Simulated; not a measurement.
# AlH3Cl2O: molecular dynamics (part 1 of 3)

The run: molecular dynamics of AlH3Cl2O. Method and program: RHF/def2-SVP.

It belongs to a series of runs on one base structure; here: dynamics from the highest image of the converged band. Figures and captions count atoms from 1; the log counts them from 0 in places.

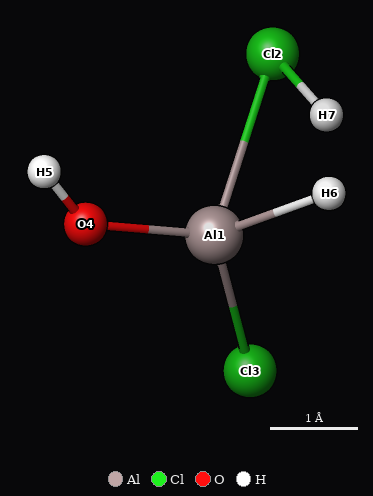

Figure 1. The structure as given in the input (ball-and-stick view, seen at a tilt; atoms are numbered from 1 in the order of the input). Sticks mark near contacts. Bond lengths as drawn: Al–Cl 2.09 to 2.42 Å, Al–H 1.67 Å, Al–O 1.67 Å, Cl–H 1.47 Å and H–O 0.94 Å.

Input
```yaml
crystal:
  periodic: [false, false, false]
  atoms:
    - { symbol: Al, position_ang: [0.124579, -0.483296, -0.100557] }
    - { symbol: Cl, position_ang: [0.023241, 0.038105, 2.25837] }
    - { symbol: Cl, position_ang: [1.848076, 0.344784, -0.95096] }
    - { symbol: O, position_ang: [-1.362652, -0.283205, -0.831131] }
    - { symbol: H, position_ang: [-2.268607, -0.447925, -0.648973] }
    - { symbol: H, position_ang: [0.411387, -1.932633, 0.675461] }
    - { symbol: H, position_ang: [0.286974, -1.270027, 1.636291] }
basis:
  gaussian: { orbitals: def2-SVP }
hamiltonian:
  xc: hf
md:
  timestep: 0.5
  n_steps: 200
  ensemble: nve
  temperature: 300.0
  initial_velocities: maxwell_boltzmann
  seed: 2399
```

Run as:
```bash
dft run input.yaml --threads 1 --pin off --max-ram 2048MiB --backend cpu --events-out ev --progress --plain --runs-dir out
```

Log
```
Engine: dft, aarch64-unknown-linux-gnu
Functional definition: HF
  exchange = exact_x
  correlation = 0
819 factors; integrals over basis functions are off by at most 2.7e-4 eV
mean field evaluation 1: about -33663.2024 eV, gradient 3.7e1 eV
mean field evaluation 2: about -33663.2068 eV, gradient 3.7e1 eV
mean field evaluation 4: about -33666.1235 eV, gradient 2.2e0 eV
mean field evaluation 8: about -33666.1432 eV, gradient 5.3e-5 eV
mean field -33666.14316669 eV, -1237.2079416444 hartree, gradient 6.6e-6 eV, S^2 0.000000; 0 other end points of the search recorded, 0 dependent functions left out
the calculation of the forces begins
reference -33666.14316669 eV, -1237.2079416444 hartree; 29, 29 occupied and 54, 54 virtual orbitals, 819 factors
md step     0: t =     0.00 fs  T =   300.0 K  F+E_penalty+E_count = -33666.14316669 eV  E_kin = 0.193890 eV  conserved = -33665.94927669 eV  (27 SCF iters)
these checks for a lower state are left out or cut short: starts, cluster_reference, orbital_swaps, neighbouring_geometries, increment
819 factors; integrals over basis functions are off by at most 2.7e-4 eV
mean field evaluation 16: about -33666.1410 eV, gradient 1.1e-4 eV
mean field -33666.14096658 eV, -1237.2078607917 hartree, gradient 4.4e-6 eV, S^2 0.000000; 0 other end points of the search recorded, 0 dependent functions left out
the calculation of the forces begins
reference -33666.14096658 eV, -1237.2078607917 hartree; 29, 29 occupied and 54, 54 virtual orbitals, 819 factors
md step     1: t =     0.50 fs  T =   296.8 K  F+E_penalty+E_count = -33666.14096658 eV  E_kin = 0.191808 eV  conserved = -33665.94915894 eV  (26 SCF iters)
[... from here on the SCF iterations and repeated set-up lines of each step are left out, up to the last step ...]
md step     2: t =     1.00 fs  T =   289.3 K  F+E_penalty+E_count = -33666.13587331 eV  E_kin = 0.186951 eV  conserved = -33665.94892199 eV  (26 SCF iters)
md step     3: t =     1.50 fs  T =   282.9 K  F+E_penalty+E_count = -33666.13154950 eV  E_kin = 0.182844 eV  conserved = -33665.94870563 eV  (26 SCF iters)
md step     4: t =     2.00 fs  T =   282.9 K  F+E_penalty+E_count = -33666.13142587 eV  E_kin = 0.182808 eV  conserved = -33665.94861738 eV  (25 SCF iters)
md step     5: t =     2.50 fs  T =   291.3 K  F+E_penalty+E_count = -33666.13698028 eV  E_kin = 0.188280 eV  conserved = -33665.94870013 eV  (25 SCF iters)
md step     6: t =     3.00 fs  T =   306.6 K  F+E_penalty+E_count = -33666.14705072 eV  E_kin = 0.198129 eV  conserved = -33665.94892144 eV  (25 SCF iters)
md step     7: t =     3.50 fs  T =   323.7 K  F+E_penalty+E_count = -33666.15836917 eV  E_kin = 0.209190 eV  conserved = -33665.94917921 eV  (25 SCF iters)
md step     8: t =     4.00 fs  T =   337.1 K  F+E_penalty+E_count = -33666.16719605 eV  E_kin = 0.217863 eV  conserved = -33665.94933290 eV  (25 SCF iters)
md step     9: t =     4.50 fs  T =   343.8 K  F+E_penalty+E_count = -33666.17149355 eV  E_kin = 0.222216 eV  conserved = -33665.94927739 eV  (25 SCF iters)
md step    10: t =     5.00 fs  T =   345.7 K  F+E_penalty+E_count = -33666.17245959 eV  E_kin = 0.223424 eV  conserved = -33665.94903603 eV  (25 SCF iters)
md step    11: t =     5.50 fs  T =   348.6 K  F+E_penalty+E_count = -33666.17406033 eV  E_kin = 0.225277 eV  conserved = -33665.94878359 eV  (25 SCF iters)
md step    12: t =     6.00 fs  T =   358.4 K  F+E_penalty+E_count = -33666.18033945 eV  E_kin = 0.231617 eV  conserved = -33665.94872262 eV  (25 SCF iters)
md step    13: t =     6.50 fs  T =   376.8 K  F+E_penalty+E_count = -33666.19240614 eV  E_kin = 0.243511 eV  conserved = -33665.94889492 eV  (25 SCF iters)
md step    14: t =     7.00 fs  T =   400.2 K  F+E_penalty+E_count = -33666.20779812 eV  E_kin = 0.258653 eV  conserved = -33665.94914479 eV  (24 SCF iters)
md step    15: t =     7.50 fs  T =   423.2 K  F+E_penalty+E_count = -33666.22276352 eV  E_kin = 0.273487 eV  conserved = -33665.94927635 eV  (24 SCF iters)
md step    16: t =     8.00 fs  T =   442.5 K  F+E_penalty+E_count = -33666.23520802 eV  E_kin = 0.285986 eV  conserved = -33665.94922189 eV  (24 SCF iters)
md step    17: t =     8.50 fs  T =   459.2 K  F+E_penalty+E_count = -33666.24583219 eV  E_kin = 0.296773 eV  conserved = -33665.94905940 eV  (25 SCF iters)
md step    18: t =     9.00 fs  T =   476.8 K  F+E_penalty+E_count = -33666.25706443 eV  E_kin = 0.308144 eV  conserved = -33665.94892091 eV  (25 SCF iters)
md step    19: t =     9.50 fs  T =   498.5 K  F+E_penalty+E_count = -33666.27107288 eV  E_kin = 0.322170 eV  conserved = -33665.94890244 eV  (26 SCF iters)
md step    20: t =    10.00 fs  T =   524.8 K  F+E_penalty+E_count = -33666.28823823 eV  E_kin = 0.339210 eV  conserved = -33665.94902789 eV  (25 SCF iters)
md step    21: t =    10.50 fs  T =   553.1 K  F+E_penalty+E_count = -33666.30673048 eV  E_kin = 0.357479 eV  conserved = -33665.94925166 eV  (27 SCF iters)
md step    22: t =    11.00 fs  T =   578.3 K  F+E_penalty+E_count = -33666.32322019 eV  E_kin = 0.373748 eV  conserved = -33665.94947237 eV  (26 SCF iters)
md step    23: t =    11.50 fs  T =   595.6 K  F+E_penalty+E_count = -33666.33449198 eV  E_kin = 0.384931 eV  conserved = -33665.94956059 eV  (26 SCF iters)
md step    24: t =    12.00 fs  T =   603.5 K  F+E_penalty+E_count = -33666.33947058 eV  E_kin = 0.390054 eV  conserved = -33665.94941683 eV  (26 SCF iters)
md step    25: t =    12.50 fs  T =   606.0 K  F+E_penalty+E_count = -33666.34068687 eV  E_kin = 0.391627 eV  conserved = -33665.94906036 eV  (26 SCF iters)
md step    26: t =    13.00 fs  T =   611.4 K  F+E_penalty+E_count = -33666.34385513 eV  E_kin = 0.395180 eV  conserved = -33665.94867541 eV  (26 SCF iters)
md step    27: t =    13.50 fs  T =   628.9 K  F+E_penalty+E_count = -33666.35499664 eV  E_kin = 0.406482 eV  conserved = -33665.94851426 eV  (26 SCF iters)
md step    28: t =    14.00 fs  T =   662.2 K  F+E_penalty+E_count = -33666.37665178 eV  E_kin = 0.427961 eV  conserved = -33665.94869082 eV  (26 SCF iters)
md step    29: t =    14.50 fs  T =   707.3 K  F+E_penalty+E_count = -33666.40618631 eV  E_kin = 0.457110 eV  conserved = -33665.94907629 eV  (26 SCF iters)
md step    30: t =    15.00 fs  T =   755.5 K  F+E_penalty+E_count = -33666.43767688 eV  E_kin = 0.488254 eV  conserved = -33665.94942250 eV  (25 SCF iters)
md step    31: t =    15.50 fs  T =   798.5 K  F+E_penalty+E_count = -33666.46562346 eV  E_kin = 0.516059 eV  conserved = -33665.94956467 eV  (26 SCF iters)
md step    32: t =    16.00 fs  T =   832.5 K  F+E_penalty+E_count = -33666.48752730 eV  E_kin = 0.538026 eV  conserved = -33665.94950098 eV  (26 SCF iters)
md step    33: t =    16.50 fs  T =   858.3 K  F+E_penalty+E_count = -33666.50404960 eV  E_kin = 0.554718 eV  conserved = -33665.94933163 eV  (26 SCF iters)
md step    34: t =    17.00 fs  T =   879.4 K  F+E_penalty+E_count = -33666.51752569 eV  E_kin = 0.568356 eV  conserved = -33665.94916998 eV  (26 SCF iters)
md step    35: t =    17.50 fs  T =   899.1 K  F+E_penalty+E_count = -33666.53018998 eV  E_kin = 0.581099 eV  conserved = -33665.94909098 eV  (26 SCF iters)
md step    36: t =    18.00 fs  T =   918.9 K  F+E_penalty+E_count = -33666.54297463 eV  E_kin = 0.593857 eV  conserved = -33665.94911801 eV  (26 SCF iters)
md step    37: t =    18.50 fs  T =   937.6 K  F+E_penalty+E_count = -33666.55516841 eV  E_kin = 0.605944 eV  conserved = -33665.94922419 eV  (26 SCF iters)
md step    38: t =    19.00 fs  T =   952.5 K  F+E_penalty+E_count = -33666.56495366 eV  E_kin = 0.615629 eV  conserved = -33665.94932495 eV  (26 SCF iters)
md step    39: t =    19.50 fs  T =   961.5 K  F+E_penalty+E_count = -33666.57073850 eV  E_kin = 0.621414 eV  conserved = -33665.94932433 eV  (25 SCF iters)
md step    40: t =    20.00 fs  T =   964.7 K  F+E_penalty+E_count = -33666.57266728 eV  E_kin = 0.623488 eV  conserved = -33665.94917916 eV  (26 SCF iters)
md step    41: t =    20.50 fs  T =   965.8 K  F+E_penalty+E_count = -33666.57318306 eV  E_kin = 0.624208 eV  conserved = -33665.94897537 eV  (26 SCF iters)
md step    42: t =    21.00 fs  T =   969.7 K  F+E_penalty+E_count = -33666.57561705 eV  E_kin = 0.626723 eV  conserved = -33665.94889444 eV  (27 SCF iters)
md step    43: t =    21.50 fs  T =   978.5 K  F+E_penalty+E_count = -33666.58143965 eV  E_kin = 0.632393 eV  conserved = -33665.94904618 eV  (26 SCF iters)
md step    44: t =    22.00 fs  T =   989.2 K  F+E_penalty+E_count = -33666.58863434 eV  E_kin = 0.639296 eV  conserved = -33665.94933789 eV  (26 SCF iters)
md step    45: t =    22.50 fs  T =   995.7 K  F+E_penalty+E_count = -33666.59304393 eV  E_kin = 0.643498 eV  conserved = -33665.94954549 eV  (26 SCF iters)
md step    46: t =    23.00 fs  T =   993.5 K  F+E_penalty+E_count = -33666.59164190 eV  E_kin = 0.642118 eV  conserved = -33665.94952430 eV  (26 SCF iters)
md step    47: t =    23.50 fs  T =   983.4 K  F+E_penalty+E_count = -33666.58484464 eV  E_kin = 0.635556 eV  conserved = -33665.94928871 eV  (26 SCF iters)
md step    48: t =    24.00 fs  T =   970.7 K  F+E_penalty+E_count = -33666.57633894 eV  E_kin = 0.627359 eV  conserved = -33665.94897967 eV  (26 SCF iters)
md step    49: t =    24.50 fs  T =   962.7 K  F+E_penalty+E_count = -33666.57096177 eV  E_kin = 0.622204 eV  conserved = -33665.94875740 eV  (26 SCF iters)
md step    50: t =    25.00 fs  T =   964.7 K  F+E_penalty+E_count = -33666.57219720 eV  E_kin = 0.623470 eV  conserved = -33665.94872754 eV  (25 SCF iters)
md step    51: t =    25.50 fs  T =   977.2 K  F+E_penalty+E_count = -33666.58048519 eV  E_kin = 0.631575 eV  conserved = -33665.94891050 eV  (25 SCF iters)
md step    52: t =    26.00 fs  T =   995.9 K  F+E_penalty+E_count = -33666.59288817 eV  E_kin = 0.643650 eV  conserved = -33665.94923769 eV  (33 SCF iters)
md step    53: t =    26.50 fs  T =  1012.9 K  F+E_penalty+E_count = -33666.60421049 eV  E_kin = 0.654646 eV  conserved = -33665.94956409 eV  (34 SCF iters)
md step    54: t =    27.00 fs  T =  1020.6 K  F+E_penalty+E_count = -33666.60931712 eV  E_kin = 0.659602 eV  conserved = -33665.94971551 eV  (33 SCF iters)
md step    55: t =    27.50 fs  T =  1015.4 K  F+E_penalty+E_count = -33666.60583497 eV  E_kin = 0.656253 eV  conserved = -33665.94958179 eV  (33 SCF iters)
md step    56: t =    28.00 fs  T =  1000.4 K  F+E_penalty+E_count = -33666.59575931 eV  E_kin = 0.646541 eV  conserved = -33665.94921871 eV  (33 SCF iters)
md step    57: t =    28.50 fs  T =   983.5 K  F+E_penalty+E_count = -33666.58451289 eV  E_kin = 0.635667 eV  conserved = -33665.94884631 eV  (33 SCF iters)
md step    58: t =    29.00 fs  T =   973.1 K  F+E_penalty+E_count = -33666.57760007 eV  E_kin = 0.628910 eV  conserved = -33665.94869030 eV  (33 SCF iters)
md step    59: t =    29.50 fs  T =   972.4 K  F+E_penalty+E_count = -33666.57725968 eV  E_kin = 0.628463 eV  conserved = -33665.94879682 eV  (33 SCF iters)
md step    60: t =    30.00 fs  T =   979.1 K  F+E_penalty+E_count = -33666.58179420 eV  E_kin = 0.632776 eV  conserved = -33665.94901814 eV  (33 SCF iters)
md step    61: t =    30.50 fs  T =   988.0 K  F+E_penalty+E_count = -33666.58771799 eV  E_kin = 0.638537 eV  conserved = -33665.94918119 eV  (35 SCF iters)
md step    62: t =    31.00 fs  T =   995.2 K  F+E_penalty+E_count = -33666.59239167 eV  E_kin = 0.643177 eV  conserved = -33665.94921512 eV  (33 SCF iters)
md step    63: t =    31.50 fs  T =   999.6 K  F+E_penalty+E_count = -33666.59517436 eV  E_kin = 0.646015 eV  conserved = -33665.94915894 eV  (33 SCF iters)
md step    64: t =    32.00 fs  T =  1002.4 K  F+E_penalty+E_count = -33666.59692284 eV  E_kin = 0.647836 eV  conserved = -33665.94908717 eV  (33 SCF iters)
md step    65: t =    32.50 fs  T =  1005.3 K  F+E_penalty+E_count = -33666.59879338 eV  E_kin = 0.649727 eV  conserved = -33665.94906622 eV  (33 SCF iters)
md step    66: t =    33.00 fs  T =  1008.9 K  F+E_penalty+E_count = -33666.60115704 eV  E_kin = 0.652030 eV  conserved = -33665.94912721 eV  (33 SCF iters)
md step    67: t =    33.50 fs  T =  1011.7 K  F+E_penalty+E_count = -33666.60309709 eV  E_kin = 0.653845 eV  conserved = -33665.94925242 eV  (33 SCF iters)
md step    68: t =    34.00 fs  T =  1010.9 K  F+E_penalty+E_count = -33666.60273084 eV  E_kin = 0.653363 eV  conserved = -33665.94936760 eV  (33 SCF iters)
md step    69: t =    34.50 fs  T =  1004.3 K  F+E_penalty+E_count = -33666.59844601 eV  E_kin = 0.649054 eV  conserved = -33665.94939196 eV  (33 SCF iters)
md step    70: t =    35.00 fs  T =   992.2 K  F+E_penalty+E_count = -33666.59046271 eV  E_kin = 0.641267 eV  conserved = -33665.94919591 eV  (34 SCF iters)
md step    71: t =    35.50 fs  T =   979.6 K  F+E_penalty+E_count = -33666.58201431 eV  E_kin = 0.633148 eV  conserved = -33665.94886662 eV  (32 SCF iters)
md step    72: t =    36.00 fs  T =   974.2 K  F+E_penalty+E_count = -33666.57821232 eV  E_kin = 0.629601 eV  conserved = -33665.94861123 eV  (33 SCF iters)
md step    73: t =    36.50 fs  T =   981.4 K  F+E_penalty+E_count = -33666.58290329 eV  E_kin = 0.634260 eV  conserved = -33665.94864357 eV  (34 SCF iters)
md step    74: t =    37.00 fs  T =  1000.4 K  F+E_penalty+E_count = -33666.59551849 eV  E_kin = 0.646538 eV  conserved = -33665.94898077 eV  (33 SCF iters)
md step    75: t =    37.50 fs  T =  1023.4 K  F+E_penalty+E_count = -33666.61089038 eV  E_kin = 0.661450 eV  conserved = -33665.94944061 eV  (33 SCF iters)
md step    76: t =    38.00 fs  T =  1040.7 K  F+E_penalty+E_count = -33666.62232054 eV  E_kin = 0.672625 eV  conserved = -33665.94969550 eV  (33 SCF iters)
md step    77: t =    38.50 fs  T =  1046.2 K  F+E_penalty+E_count = -33666.62578453 eV  E_kin = 0.676132 eV  conserved = -33665.94965294 eV  (33 SCF iters)
md step    78: t =    39.00 fs  T =  1040.4 K  F+E_penalty+E_count = -33666.62179154 eV  E_kin = 0.672422 eV  conserved = -33665.94936972 eV  (32 SCF iters)
md step    79: t =    39.50 fs  T =  1029.9 K  F+E_penalty+E_count = -33666.61462754 eV  E_kin = 0.665618 eV  conserved = -33665.94900943 eV  (33 SCF iters)
md step    80: t =    40.00 fs  T =  1022.9 K  F+E_penalty+E_count = -33666.60983365 eV  E_kin = 0.661083 eV  conserved = -33665.94875102 eV  (33 SCF iters)
md step    81: t =    40.50 fs  T =  1025.3 K  F+E_penalty+E_count = -33666.61138973 eV  E_kin = 0.662670 eV  conserved = -33665.94871999 eV  (33 SCF iters)
md step    82: t =    41.00 fs  T =  1037.9 K  F+E_penalty+E_count = -33666.61975184 eV  E_kin = 0.670813 eV  conserved = -33665.94893878 eV  (32 SCF iters)
md step    83: t =    41.50 fs  T =  1055.6 K  F+E_penalty+E_count = -33666.63154318 eV  E_kin = 0.682239 eV  conserved = -33665.94930387 eV  (34 SCF iters)
md step    84: t =    42.00 fs  T =  1070.1 K  F+E_penalty+E_count = -33666.64121098 eV  E_kin = 0.691595 eV  conserved = -33665.94961629 eV  (33 SCF iters)
md step    85: t =    42.50 fs  T =  1074.4 K  F+E_penalty+E_count = -33666.64409435 eV  E_kin = 0.694409 eV  conserved = -33665.94968498 eV  (33 SCF iters)
md step    86: t =    43.00 fs  T =  1067.3 K  F+E_penalty+E_count = -33666.63928071 eV  E_kin = 0.689816 eV  conserved = -33665.94946428 eV  (34 SCF iters)
md step    87: t =    43.50 fs  T =  1053.8 K  F+E_penalty+E_count = -33666.63020168 eV  E_kin = 0.681084 eV  conserved = -33665.94911729 eV  (33 SCF iters)
md step    88: t =    44.00 fs  T =  1041.7 K  F+E_penalty+E_count = -33666.62213974 eV  E_kin = 0.673240 eV  conserved = -33665.94889969 eV  (33 SCF iters)
md step    89: t =    44.50 fs  T =  1035.9 K  F+E_penalty+E_count = -33666.61843491 eV  E_kin = 0.669502 eV  conserved = -33665.94893330 eV  (33 SCF iters)
md step    90: t =    45.00 fs  T =  1036.0 K  F+E_penalty+E_count = -33666.61866343 eV  E_kin = 0.669552 eV  conserved = -33665.94911140 eV  (33 SCF iters)
md step    91: t =    45.50 fs  T =  1038.1 K  F+E_penalty+E_count = -33666.62017431 eV  E_kin = 0.670943 eV  conserved = -33665.94923166 eV  (34 SCF iters)
md step    92: t =    46.00 fs  T =  1039.6 K  F+E_penalty+E_count = -33666.62107682 eV  E_kin = 0.671886 eV  conserved = -33665.94919130 eV  (26 SCF iters)
md step    93: t =    46.50 fs  T =  1041.0 K  F+E_penalty+E_count = -33666.62185619 eV  E_kin = 0.672815 eV  conserved = -33665.94904146 eV  (26 SCF iters)
md step    94: t =    47.00 fs  T =  1045.6 K  F+E_penalty+E_count = -33666.62469584 eV  E_kin = 0.675786 eV  conserved = -33665.94890946 eV  (26 SCF iters)
md step    95: t =    47.50 fs  T =  1056.2 K  F+E_penalty+E_count = -33666.63154839 eV  E_kin = 0.682643 eV  conserved = -33665.94890558 eV  (26 SCF iters)
md step    96: t =    48.00 fs  T =  1072.8 K  F+E_penalty+E_count = -33666.64241265 eV  E_kin = 0.693345 eV  conserved = -33665.94906737 eV  (26 SCF iters)
md step    97: t =    48.50 fs  T =  1091.4 K  F+E_penalty+E_count = -33666.65472414 eV  E_kin = 0.705377 eV  conserved = -33665.94934711 eV  (26 SCF iters)
md step    98: t =    49.00 fs  T =  1105.5 K  F+E_penalty+E_count = -33666.66411051 eV  E_kin = 0.714487 eV  conserved = -33665.94962327 eV  (26 SCF iters)
md step    99: t =    49.50 fs  T =  1108.7 K  F+E_penalty+E_count = -33666.66631708 eV  E_kin = 0.716577 eV  conserved = -33665.94974012 eV  (26 SCF iters)
md step   100: t =    50.00 fs  T =  1098.7 K  F+E_penalty+E_count = -33666.65964067 eV  E_kin = 0.710059 eV  conserved = -33665.94958145 eV  (26 SCF iters)
md step   101: t =    50.50 fs  T =  1079.2 K  F+E_penalty+E_count = -33666.64664758 eV  E_kin = 0.697475 eV  conserved = -33665.94917273 eV  (26 SCF iters)
md step   102: t =    51.00 fs  T =  1059.8 K  F+E_penalty+E_count = -33666.63366871 eV  E_kin = 0.684943 eV  conserved = -33665.94872574 eV  (26 SCF iters)
md step   103: t =    51.50 fs  T =  1050.6 K  F+E_penalty+E_count = -33666.62752252 eV  E_kin = 0.678993 eV  conserved = -33665.94852909 eV  (26 SCF iters)
md step   104: t =    52.00 fs  T =  1056.0 K  F+E_penalty+E_count = -33666.63120104 eV  E_kin = 0.682482 eV  conserved = -33665.94871910 eV  (26 SCF iters)
md step   105: t =    52.50 fs  T =  1071.8 K  F+E_penalty+E_count = -33666.64185956 eV  E_kin = 0.692705 eV  conserved = -33665.94915437 eV  (26 SCF iters)
md step   106: t =    53.00 fs  T =  1088.3 K  F+E_penalty+E_count = -33666.65289897 eV  E_kin = 0.703358 eV  conserved = -33665.94954099 eV  (26 SCF iters)
md step   107: t =    53.50 fs  T =  1096.5 K  F+E_penalty+E_count = -33666.65835434 eV  E_kin = 0.708687 eV  conserved = -33665.94966731 eV  (28 SCF iters)
md step   108: t =    54.00 fs  T =  1093.4 K  F+E_penalty+E_count = -33666.65616820 eV  E_kin = 0.706650 eV  conserved = -33665.94951776 eV  (26 SCF iters)
```

Timing: the run behind this (7 atoms in its input) took 4.2 min (wall time) on one thread of Arm Neoverse V1, with a peak memory of 0.15 GiB. The host was shared, so the time is rough. The program was a development build.
